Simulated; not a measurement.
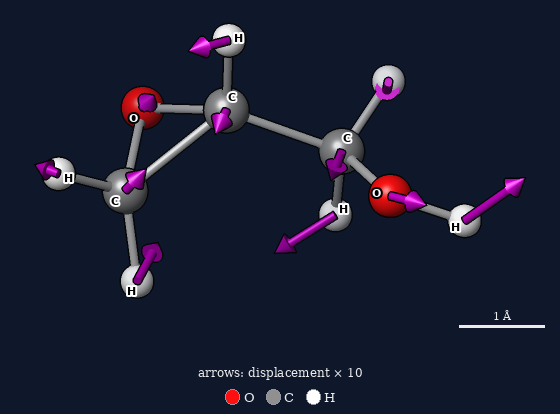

A relaxation of C₃H₆O₂ (coarse preliminary run). The starting structure is drawn; purple arrows show the displacements, magnified 10 times. The two geometries are superimposed by the best rigid fit.

A ball-and-stick model, seen face on.

The start comes from a force field.

Theory: RKS PBE-D4/def2-SVP.

Input
```yaml
crystal:
  periodic: [false, false, false]
  atoms:
    - {symbol: O, position_ang: [-1.699200, 0.116000, -0.704900]}
    - {symbol: C, position_ang: [-0.954600, -0.242300, 0.365900]}
    - {symbol: C, position_ang: [0.334100, 0.521600, 0.346000]}
    - {symbol: C, position_ang: [1.536900, 0.015300, -0.470300]}
    - {symbol: O, position_ang: [1.490300, -0.088700, 0.971500]}
    - {symbol: H, position_ang: [-2.523800, -0.387000, -0.657800]}
    - {symbol: H, position_ang: [-0.735800, -1.329800, 0.343500]}
    - {symbol: H, position_ang: [-1.443200, -0.057000, 1.315000]}
    - {symbol: H, position_ang: [0.177200, 1.592000, 0.485800]}
    - {symbol: H, position_ang: [2.194400, 0.778900, -0.888600]}
    - {symbol: H, position_ang: [1.449100, -0.892000, -1.098100]}
basis:
  gaussian: {orbitals: def2-SVP}
hamiltonian: {xc: pbe, dispersion: d4}
relax: {f_tol: 0.03, max_steps: 200}
```

> Which element moves most?

Hydrogen: up to 0.10 Å, against 0.06 Å for oxygen.

> What did the optimiser do to the structure, and how much energy did it gain?

The energy falls by 0.248 eV in 3 accepted moves (4 points after the start). Largest force component: 1.9 eV/Å at the start, 0.018 eV/Å at the end. The line search rejected the trial step at point 3 of the run, counted from 0. H6 moves most after the best rigid fit: 0.10 Å. Largest moves by element: H 0.10 Å, O 0.06 Å, C 0.05 Å. Some distances before and after: C3–C4 1.539 → 1.472 Å, O1–C2 1.353 → 1.415 Å, C2–H8 1.083 → 1.119 Å, C3–O5 1.449 → 1.428 Å. Among the angles between lasting bonds that change: O5–C4–H11 120.3° → 115.9°, C3–C4–H10 116.4° → 119.6°, C2–C3–H9 112.0° → 115.1°. The run took about 15 core-seconds on a shared host.
